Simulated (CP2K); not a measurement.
**GFN1-xTB run of [H2]+ (SMILES [H][H+])**

We compute energy and gradient of [H2]+. 

The results are computed with CP2K 2026.2.

## 1. The structure to begin with

[H2]+: 2 atoms, total charge +1, spin state doublet. SMILES: `[H][H+]`. Geometry: relaxed at GFN2-xTB.

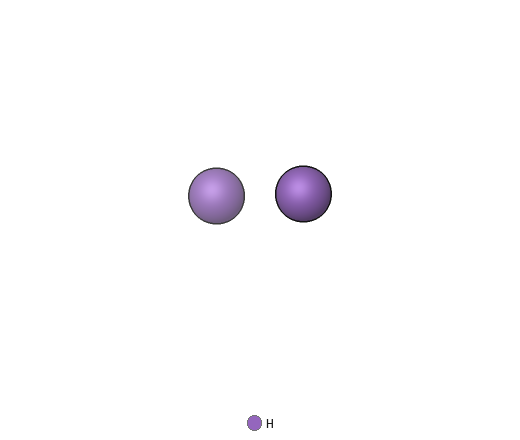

The structure, seen from a chosen angle (hydrogen purple).

## 2. Energy and forces at GFN1-xTB

Contents of molecule.pdb:

```
HETATM    1 H    MOL A   1       0.000   0.000   0.000  1.00  0.00           H
HETATM    2 H    MOL A   1       0.000   0.000   1.027  1.00  0.00           H
END
```

Contents of job.inp:

```
&GLOBAL
  PROJECT_NAME job
  RUN_TYPE ENERGY_FORCE
  PRINT_LEVEL MEDIUM
&END GLOBAL
&FORCE_EVAL
  METHOD QUICKSTEP
  &DFT
    CHARGE 1
    MULTIPLICITY 2
    SPIN_POLARIZED T
    &QS
      METHOD XTB
      EPS_DEFAULT 1.0E-10
      &XTB
        GFN_TYPE TBLITE
        &TBLITE
          METHOD GFN1
        &END TBLITE
        CHECK_ATOMIC_CHARGES F
      &END XTB
    &END QS
    &POISSON
      PERIODIC NONE
      POISSON_SOLVER ANALYTIC
    &END POISSON
    &SCF
      SCF_GUESS ATOMIC
      EPS_SCF 1.0E-07
      MAX_SCF 150
      ADDED_MOS 4
      &DIAGONALIZATION
        ALGORITHM STANDARD
      &END DIAGONALIZATION
      &MIXING
        METHOD DIRECT_P_MIXING
        ALPHA 0.4
      &END MIXING
    &END SCF
    # extra output
    &PRINT
      &MOMENTS
        PERIODIC F
        REFERENCE COM
        MAX_MOMENT 1
      &END MOMENTS
      &MO ON
        ENERGIES T
        OCCUPATION_NUMBERS T
        NDIGITS 6
        &EACH
          QS_SCF 0
        &END EACH
        ADD_LAST NUMERIC
      &END MO
      &HIRSHFELD OFF
      &END HIRSHFELD
    &END PRINT
  &END DFT
  &SUBSYS
    &CELL
      ABC [angstrom] 8 8 9
      PERIODIC NONE
    &END CELL
    &TOPOLOGY
      COORD_FILE_NAME molecule.pdb
      COORD_FILE_FORMAT PDB
      CONN_FILE_FORMAT OFF
      &CENTER_COORDINATES
      &END CENTER_COORDINATES
    &END TOPOLOGY
  &END SUBSYS
  # extra output
  &PRINT
    &FORCES ON
    &END FORCES
  &END PRINT
&END FORCE_EVAL
```

Launch:

```bash
$ OMP_NUM_THREADS=1 cp2k.psmp -i job.inp > job.out 2>&1
```

Output:

```text
CP2K| version string:                                       CP2K version 2026.2
 CP2K| Input file name                                                   job.inp

 GLOBAL| Basis set file name                                           BASIS_SET
 GLOBAL| Potential file name                                           POTENTIAL
 GLOBAL| Coordinate file name                                       molecule.pdb
 GLOBAL| Method name                                                        CP2K
 GLOBAL| Project name                                                        job
 GLOBAL| Run type                                                   ENERGY_FORCE
 GLOBAL| FFT library                                                       FFTW3
 GLOBAL| Diagonalization library                                       ScaLAPACK
 GLOBAL| Global print level                                               MEDIUM
 GLOBAL| Total number of message passing processes                             1
 GLOBAL| Number of threads for this process                                    1
 GLOBAL| CPU model name                                                  UNKNOWN

 CELL| Volume [angstrom^3]:                                           576.000000
 CELL| Vector a [angstrom]:       8.000     0.000     0.000   |a| =     8.000000
 CELL| Vector b [angstrom]:       0.000     8.000     0.000   |b| =     8.000000
 CELL| Vector c [angstrom]:       0.000     0.000     9.000   |c| =     9.000000
 CELL| Angle (b,c), alpha [degree]:                                    90.000000
 CELL| Angle (a,c), beta  [degree]:                                    90.000000
 CELL| Angle (a,b), gamma [degree]:                                    90.000000
 CELL| Numerically orthorhombic:                                             YES
 CELL| Periodicity                                                          NONE

                  #####   #####        #     #   #     #       #
                 #     # #     #      #    ##### #     #   # #####  ####
                 #     # #           #       #   ###   #       #   #    #
                 #     #  #####     #        #   #  #  #   #   #   ######
                 #   # #       #   #         #   #   # #   #   #   #
                 #    #  #     #  #          #   #  #  # # #   #    #   #
                  #### #  #####  #           #   ###   ##  #   #     ###

                                   GFN1-xTB
                                 Version 0.0
                            Johann V. Pototschnig

 xTB| Parameter file                                             xTB1_parameters
 xTB| Basis expansion STO-NG                                                   6
 xTB| Basis expansion STO-NG for Hydrogen                                      4
 xTB| Repulsive pair potential accuracy                               0.1000E-09
 xTB| Repulsive enhancement factor                                      0.000000
 xTB| Halogen interaction potential                                            T
 xTB| Halogen interaction potential cutoff radius                         20.000
 xTB| Nonbonded interactions                                                   F
 xTB| vdW potential type:                                              DFTD3(BJ)
 xTB| D3 Dispersion: Parameter                                         dftd3.dat
 xTB| Huckel constants ks kp kd                        1.850     2.250     2.000
 xTB| Huckel constants ksp k2sh                                  2.080     2.850
 xTB| Mataga-Nishimoto exponent                                            2.000
 xTB| Repulsion potential exponent                                         1.500
 xTB| Coordination number scaling kcn(s) kcn(p) kc     0.006    -0.003    -0.005
 xTB| Electronegativity scaling                                           -0.007
 xTB| Halogen potential scaling kxr kx2                          1.300     0.440
 xTB| SCC mixer:                                                       AUTO
 xTB| tblite accuracy:                                                 1.000E+00
 xTB| tblite SCC mixer damping:                                            0.400
 xTB| tblite SCC mixer iterations:                                           250
 xTB| tblite SCC mixer memory:                                               250
 xTB| tblite SCC mixer solver:                                         GVD
 xTB| tblite SCC mixer omega0:                                         1.000E-02
 xTB| tblite SCC mixer min weight:                                     1.000E+00
 xTB| tblite SCC mixer max weight:                                     1.000E+05
 xTB| tblite SCC mixer weight factor:                                  1.000E-02

 ATOMIC KIND INFORMATION

  1. Atomic kind: H                                     Number of atoms:       2

     Orbital Basis Set                                                 H _STO-7G

       Number of orbital shell sets:                                           2
       Number of orbital shells:                                               2
       Number of primitive Cartesian functions:                               11
       Number of Cartesian basis functions:                                    2
       Number of spherical basis functions:                                    2
       Norm type:                                                              3

     AE Potential information for                                       Hydrogen
       Gaussian exponent of the core charge distribution:              12.500000
       Electronic configuration (s p d ...):                       1   0   0   0

 MOLECULE KIND INFORMATION

 All atoms are their own molecule, skipping detailed information

 TOTAL NUMBERS AND MAXIMUM NUMBERS

  Total number of            - Atomic kinds:                                   1
                             - Atoms:                                          2
                             - Shell sets:                                     4
                             - Shells:                                         4
                             - Primitive Cartesian functions:                 22
                             - Cartesian basis functions:                      4
                             - Spherical basis functions:                      4

  Maximum angular momentum of the orbital basis functions:                     0

 MODULE QUICKSTEP: ATOMIC COORDINATES IN ANGSTROM

   Atom Kind Element         X             Y             Z       Z(eff)     Mass
      1    1 H     1      4.000000      4.000000      3.986500   1.0000   1.0079
      2    1 H     1      4.000000      4.000000      5.013500   1.0000   1.0079

 SCF PARAMETERS         Density guess:                                    ATOMIC
                        --------------------------------------------------------
                        max_scf:                                             150
                        max_scf_history:                                       0
                        max_diis:                                              4
                        --------------------------------------------------------
                        eps_scf:                                        1.00E-07
                        eps_scf_history:                                0.00E+00
                        eps_diis:                                       1.00E-01
                        eps_eigval:                                     1.00E-05
                        --------------------------------------------------------
                        level_shift [a.u.]:                             0.000000
                        added MOs                                         3    4
                        --------------------------------------------------------
                        Mixing method:                           DIRECT_P_MIXING
                        --------------------------------------------------------
                        Smear method:                                FERMI_DIRAC
                        Electronic temperature [K]:                        300.0
                        Electronic temperature [a.u.]:                  9.50E-04
                        Accuracy threshold:                             1.00E-06
                        --------------------------------------------------------
                        No outer SCF

 PW_GRID| Information for grid number                                          1
 PW_GRID| Cutoff [a.u.]                                                      1.0
 PW_GRID| spherical cutoff:                                                   NO
 PW_GRID|   Bounds   1             -4       3                Points:           8
 PW_GRID|   Bounds   2             -4       3                Points:           8
 PW_GRID|   Bounds   3             -4       3                Points:           8
 PW_GRID| Volume element (a.u.^3)   7.592         Volume (a.u.^3)      3887.0407
 PW_GRID| Grid span                                                    FULLSPACE

 POISSON| Solver                                                        ANALYTIC
 POISSON| Periodicity                                                       NONE

 Extrapolation method: initial_guess

 Spin 1

 Number of electrons:                                                          1
 Number of occupied orbitals:                                                  1
 Number of molecular orbitals:                                                 4

 Spin 2

 Number of electrons:                                                          0
 Number of occupied orbitals:                                                  0
 Number of molecular orbitals:                                                 4

 Number of orbital functions:                                                  4
 Number of independent orbital functions:                                      4

 SCF WAVEFUNCTION OPTIMIZATION

  Step     Update method      Time    Convergence         Total energy    Change
  ------------------------------------------------------------------------------
     1 TBLite/Diag 0.40E+00    0.0     6.6613E-16        -0.3169812083 -3.17E-01

  *** SCF run converged in     1 steps ***

  Core Hamiltonian energy:                                     -0.50497078970167
  Repulsive potential energy:                                   0.00163283349492
  Electrostatic energy:                                         0.20434530428318
  Self-consistent dispersion energy:                            0.00000000000000
  Non-self consistent dispersion energy:                       -0.00008230640403
  Correction for halogen bonding:                               0.00000000000000
  Electronic entropic energy:                                  -0.00000000000000
  Fermi energy:                                                -0.91275049738022

  Total energy:                                                -0.31698120832759
  Total energy (extrapolated to T->0):                         -0.31698120832759

 MULLIKEN POPULATION ANALYSIS

 # Atom  Element  Kind  Atomic population (alpha,beta)   Net charge  Spin moment
      1   H          1           0.500000     0.000000     0.500000     0.500000
      2   H          1           0.500000     0.000000     0.500000     0.500000
 # Total charge and spin         1.000000     0.000000     1.000000

 TB_DIPOLE| Dipole type                                             non-periodic
 TB_DIPOLE| Ref. Point [Bohr]       7.55890453       7.55890453       8.50376760
 TB_DIPOLE| Moment [a.u.]           0.00000000       0.00000000       0.00000000
 TB_DIPOLE| Moment [Debye]          0.00000000       0.00000000       0.00000000
 TB_DIPOLE| Derivative [a.u.]       0.00000000       0.00000000       0.00000000

 MO| ALPHA EIGENVALUES AND OCCUPATION NUMBERS
 MO|
 MO|  Index      Eigenvalue [a.u.]        Eigenvalue [eV]             Occupation
 MO|      1              -0.949474             -25.836499               1.000000
 MO|      2              -0.540810             -14.716188               0.000000
 MO|      3              -0.539778             -14.688116               0.000000
 MO|      4              -0.502425             -13.671683               0.000000
 MO| Sum:                                                               1.000000
 MO| E(Fermi):           -0.912750 a.u.        -24.837204 eV
 MO| Band gap:            0.408664 a.u.         11.120311 eV

 MO| BETA EIGENVALUES AND OCCUPATION NUMBERS
 MO|
 MO|  Index      Eigenvalue [a.u.]        Eigenvalue [eV]             Occupation
 MO|      1              -0.877849             -23.887483               0.000000
 MO|      2              -0.469185             -12.767173               0.000000
 MO|      3              -0.468153             -12.739100               0.000000
 MO|      4              -0.430800             -11.722668               0.000000
 MO| Sum:                                                               0.000000
 MO| E(Fermi):           -0.912750 a.u.        -24.837204 eV

 ENERGY| Total FORCE_EVAL ( QS ) energy [hartree]             -0.316981208327590

 FORCES| Atomic forces [hartree/bohr]
 FORCES|   Atom     x               y               z               |f|
 FORCES|      1 -0.00000000E+00 -0.00000000E+00  1.46100342E-02   1.46100342E-02
 FORCES|      2 -0.00000000E+00 -0.00000000E+00 -1.46100342E-02   1.46100342E-02
 FORCES| Sum     0.00000000E+00  0.00000000E+00  0.00000000E+00
 FORCES| Total atomic force                                       0.00000000E+00

 MEMORY| Estimated peak process memory [MiB]                                 143

 -------------------------------------------------------------------------------
 ----                             MULTIGRID INFO                            ----
 -------------------------------------------------------------------------------
 total grid count     :           132              cutoff [a.u.]            1.00

 -------------------------------------------------------------------------------
 -                                                                             -
 -                                T I M I N G                                  -
 -                                                                             -
 -------------------------------------------------------------------------------
 SUBROUTINE                       CALLS  ASD         SELF TIME        TOTAL TIME
                                MAXIMUM       AVERAGE  MAXIMUM  AVERAGE  MAXIMUM
 CP2K                                 1  1.0    0.003    0.003    0.014    0.014
 qs_forces                            1  2.0    0.000    0.000    0.005    0.005
 qs_energies                          1  3.0    0.000    0.000    0.004    0.004
 qs_init_subsys                       1  2.0    0.002    0.002    0.004    0.004
 cp_dbcsr_plus_fm_fm_t                6  7.3    0.000    0.000    0.002    0.002
 topology_control                     1  2.0    0.000    0.000    0.002    0.002
 scf_env_do_scf                       1  4.0    0.000    0.000    0.002    0.002
 scf_env_do_scf_inner_loop            1  5.0    0.000    0.000    0.002    0.002
 scf_c_write_parameters               1  3.0    0.001    0.001    0.001    0.001
 dbcsr_multiply_generic               3  8.3    0.000    0.000    0.001    0.001
 init_scf_run                         1  4.0    0.000    0.000    0.001    0.001
 coordinate_control                   1  3.0    0.000    0.000    0.001    0.001
 coordinate_control_READ_COORDI       1  4.0    0.000    0.000    0.001    0.001
 read_coordinate_pdb                  1  5.0    0.001    0.001    0.001    0.001
 calculate_dm_sparse                  4  7.0    0.000    0.000    0.001    0.001
 -------------------------------------------------------------------------------

 -------------------------------------------------------------------------------
```

It took 0.26 s on 1 thread of Arm Neoverse V1, shared host.

## 3. Summary of results

Level: GFN1-xTB.

| quantity | value |
| --- | --- |
| total energy | -0.31698 Eh |
| HOMO energy (highest over α and β) | -25.84 eV |
| largest force on an atom | 0.751 eV/Å |

**Reading.** The largest force is 0.75 eV/Å: the shape isn't a stationary point for this species at this level.
